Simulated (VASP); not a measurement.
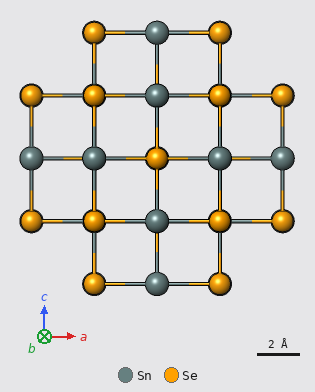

Solid SnSe (a generated structure, set up in Fm-3m), before the relaxation. A ball-and-stick model of the conventional cell (4 times the calculation's cell), seen along the b axis. Lengths and directions refer to the drawn axes.

The run lets cell and atoms move.

Method: Kohn-Sham DFT of a periodic cell, PBE, VASP PAW PBE potentials, recommended in VASP.

Input file:
```
ALGO     = Normal         # electronic algorithm
EDIFF    = 1E-6           # SCF threshold, eV
EDIFFG   = -0.01          # ionic threshold
ENCUT    = 600            # plane-wave cutoff, eV
GGA      = PE             # functional
IBRION   = 2              # ionic algorithm
ISIF     = 3              # what is computed and relaxed
ISMEAR   = 0              # smearing method
LASPH    = True           # aspherical terms in the spheres
LCHARG   = False          # write CHGCAR
LREAL    = False          # projectors in reciprocal space
LWAVE    = False          # write WAVECAR
NELM     = 80             # most SCF steps
NSW      = 90             # ionic steps
PREC     = Accurate       # precision mode
SIGMA    = 0.03           # smearing width, eV
```

Launched with:
```bash
cat potpaw_PBE.64/Sn_d/POTCAR potpaw_PBE.64/Se/POTCAR > POTCAR
mpirun -np 1 vasp_std > vasp.out
```

The structure:
```
Sn Se
1.0
     0.00000    3.01000    3.01000
     3.01000    0.00000    3.01000
     3.01000    3.01000    0.00000
Sn Se
1 1
Direct
  0.00000 0.00000 0.00000
  0.50000 0.50000 0.50000
```

What does the optimiser find from here?

No atom moves by more than 0.005 Å relative to the cell. Cell: a = b = c 6.020 → 6.062 Å (+0.7 %). Volume +2.1 %. Among the contacts that change: Se–Sn 3.010 → 3.031 Å. The space group stays Fm-3m (No. 225). After 2 geometry steps the energy has fallen by 3.7 meV per cell of the calculation. All forces vanish by symmetry, so only the cell relaxes. The pressure goes from 1.04 to −0.04 GPa.

The PBE cell relaxation behind this (2 atoms in its input) took 68 s on one MPI rank of Intel Xeon Platinum 8259CL (Skylake/Cascade Lake). The host was shared, so the time is rough.
